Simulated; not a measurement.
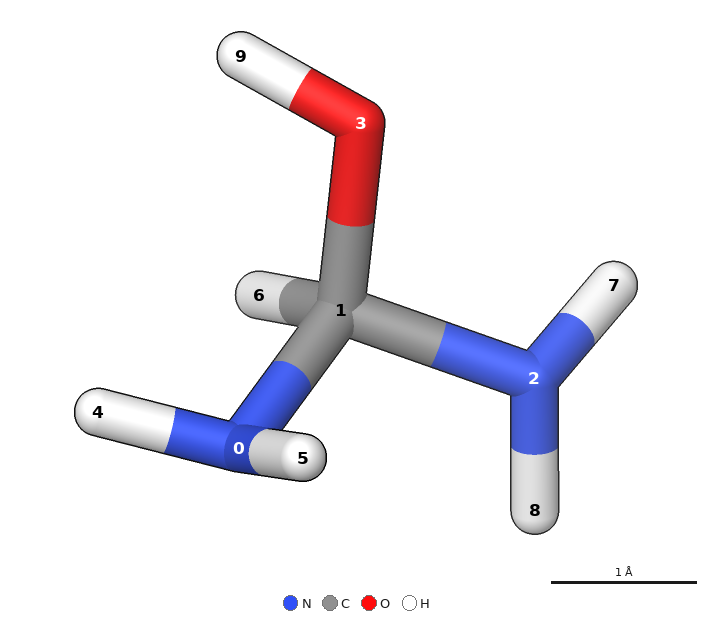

The structure as it stands in the input. Atoms are numbered from 0, in the order of the input.

Input file:

```yaml
crystal:
  periodic: [false, false, false]
  atoms:
    - {symbol: N, position_ang: [-1.217981, 0.344460, -0.191909]}
    - {symbol: C, position_ang: [0.123707, -0.148962, -0.172626]}
    - {symbol: N, position_ang: [0.402354, -0.578773, 1.163584]}
    - {symbol: O, position_ang: [1.137389, 0.803303, -0.458622]}
    - {symbol: H, position_ang: [-1.500789, 0.628827, -1.120000]}
    - {symbol: H, position_ang: [-1.292507, 1.134646, 0.438733]}
    - {symbol: H, position_ang: [0.181610, -0.947696, -0.934149]}
    - {symbol: H, position_ang: [1.345326, -0.933656, 1.238239]}
    - {symbol: H, position_ang: [-0.258362, -1.287350, 1.449342]}
    - {symbol: H, position_ang: [1.162353, 0.934000, -1.409591]}
basis:
  gaussian: {orbitals: "6-31G*"}
hamiltonian: {xc: {name: PBE}, dispersion: d3bj}
md: {timestep: 1 fs, n_steps: 20, ensemble: nvt_nose_hoover, temperature: 1000, initial_velocities: maxwell_boltzmann, seed: 561}
```

It was started with:

```sh
dft run in.yaml --threads 2 --pin off --events-out ev --progress --plain --max-ram 4352MiB
```

Result (its end):

```
mean field -6153.59027951 eV, -226.1402717185 hartree, gradient 9.7e-6 eV, S^2 0.000000; 1 other end points of the search recorded, 0 dependent functions left out
the calculation of the forces begins
reference -6153.59030045 eV, -226.1402724884 hartree; 17, 17 occupied and 55, 55 virtual orbitals, 934 factors
md step    20: t =    20.00 fs  T =   673.4 K  F+E_penalty+E_count = -6153.74637323 eV  E_kin = 0.696391 eV  conserved = -6153.05920303 eV  (48 SCF iters, 3 dispersion substeps)
Total energy: -6153.74639418 eV, -226.1460088270 hartree
Atom 0 at    -1.260336     0.296639    -0.176422 Å, force     0.562820     0.359240     1.565727 eV/Å
Atom 1 at     0.113064    -0.180192    -0.197532 Å, force     1.460892     2.838109     0.247447 eV/Å
Atom 2 at     0.406750    -0.532850     1.139830 Å, force    -1.217358    -0.499901     1.231708 eV/Å
Atom 3 at     1.187056     0.817860    -0.455933 Å, force    -0.650823    -0.376766     1.157930 eV/Å
Atom 4 at    -1.524103     0.834427    -0.991080 Å, force     0.087139     0.198000    -0.657279 eV/Å
Atom 5 at    -1.215492     0.974993     0.629520 Å, force    -0.404440    -0.386958    -0.723015 eV/Å
Atom 6 at     0.235155    -0.939329    -0.902254 Å, force     0.034632    -1.772435    -1.871312 eV/Å
Atom 7 at     1.202815    -1.142593     1.310693 Å, force     0.346913    -0.022603    -0.499634 eV/Å
Atom 8 at    -0.439426    -1.054883     1.371839 Å, force    -0.032266    -0.349506     0.824224 eV/Å
Atom 9 at     1.244656     1.023616    -1.387172 Å, force    -0.187508     0.012821    -1.275797 eV/Å
Dipole moment:    -0.086858    -0.164347    -0.347746 e Å
```

The run converged.

Time and hardware: the run behind this (10 atoms in its input) needed 16 s on 2 threads of AMD EPYC 9B14. The host was shared with other jobs. The program was a development build.
